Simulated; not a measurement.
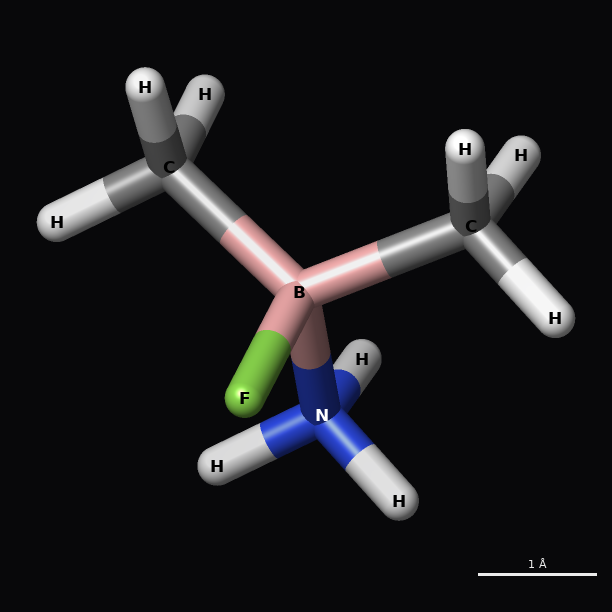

The picture shows a molecular structure as a stick model. Every bond is drawn as one stick, whatever its order.

Identify the structure.

Formula C₂H₉BFN. Its SMILES string is `C[B-](C)([NH3+])F`. It has no ring. The point group is Cs. Coordination: 2 C tetrahedral; 1 B tetrahedral; 1 N tetrahedral.

More results for the same structure follow; atom numbers are the same in all pictures, views and colours differ. Computed geometry: PBE0-D4/def2-TZVP optimisation.

### Levels of theory compared

Program: an electronic-structure code.

At this fixed geometry, give dipole (D) at these levels: B3LYP-D4/def2-TZVPP; PBE-D4/def2-TZVPP; PBE0-D4/def2-TZVP; r2SCAN-D4/def2-TZVPP; ωB97M-V/def2-TZVPP.

```
               level  dipole (D)
 B3LYP-D4/def2-TZVPP        5.07
   PBE-D4/def2-TZVPP        4.98
   PBE0-D4/def2-TZVP        5.12
r2SCAN-D4/def2-TZVPP        5.06
  ωB97M-V/def2-TZVPP        5.09
```

### Charges

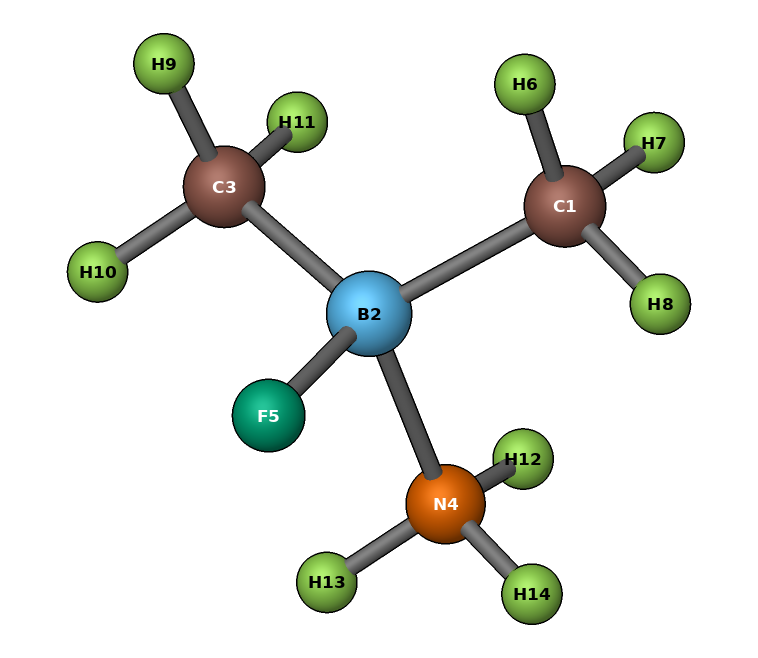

The questions are on Mulliken charges. Properties computed with RKS PBE0-D4/def2-TZVP.

Give the Mulliken charges atom by atom.

```tsv
atom	value (e)
C1	−0.47
B2	0.19
C3	−0.47
N4	−0.43
F5	−0.34
H6	0.13
H7	0.10
H8	0.10
H9	0.13
H10	0.10
H11	0.10
H12	0.27
H13	0.28
H14	0.28
```

### Thermal motion

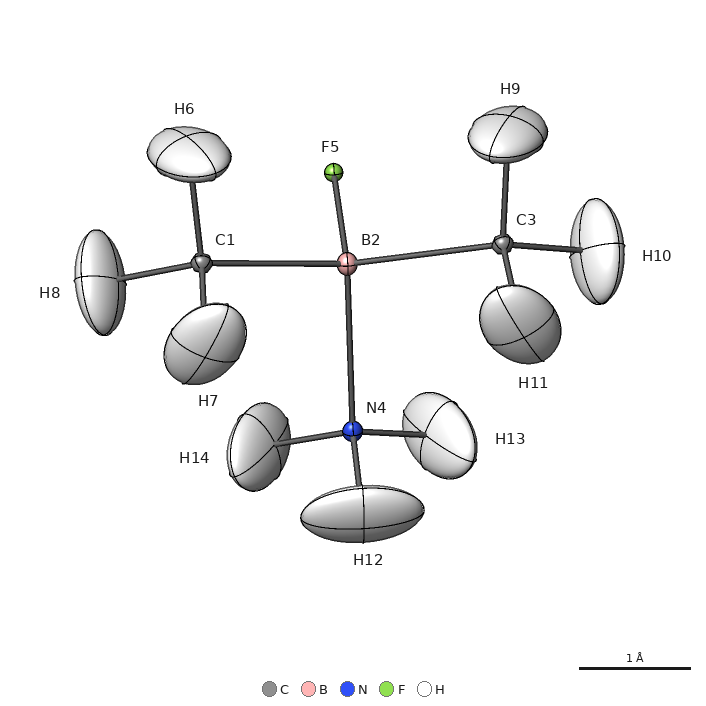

Displacement ellipsoids at the 50 % level, enlarged 1.5 times, from the internal vibrations of the free molecule (harmonic, no overall translation or rotation; no half-axis is drawn under 0.075 Å). Vibrations computed with RKS PBE0-D4/def2-TZVP. Temperature: 100 K.

Give the displacement parameters, one line for each set of equivalent atoms.

```csv
atom,U_eq (Å²),rms amplitudes (Å)
"C1, C3",0.0017,"0.038, 0.041, 0.043"
B2,0.0017,"0.039, 0.040, 0.045"
N4,0.0016,"0.037, 0.039, 0.044"
F5,0.0013,"0.035, 0.035, 0.036"
"H6, H9",0.0246,"0.082, 0.146, 0.214"
"H7, H11",0.0245,"0.080, 0.145, 0.214"
"H8, H10",0.0237,"0.081, 0.145, 0.208"
H12,0.0286,"0.076, 0.151, 0.240"
"H13, H14",0.0274,"0.076, 0.149, 0.233"
```

Mulliken values depend strongly on the basis set and can even reverse the polarity of a bond.

Wall-clock times with 14 atoms in the input: PBE-D4/def2-TZVPP single point, 2.9 s; B3LYP-D4/def2-TZVPP single point, 5.5 s; r2SCAN-D4/def2-TZVPP single point, 5.5 s; wB97M-V/def2-TZVPP single point, 13 s; PBE0-D4/def2-TZVP relaxation, 20 s; PBE0-D4/def2-TZVP vibrational analysis, 3.4 min. They ran on 4 threads of Arm Neoverse V1. Launch command: `dft run in.yaml --threads 4 --pin off --events-out ev --progress --plain --max-ram 10444MiB`. The times give a sense of scale, and aren't a controlled comparison. The hosts were shared, and the program was a development build.
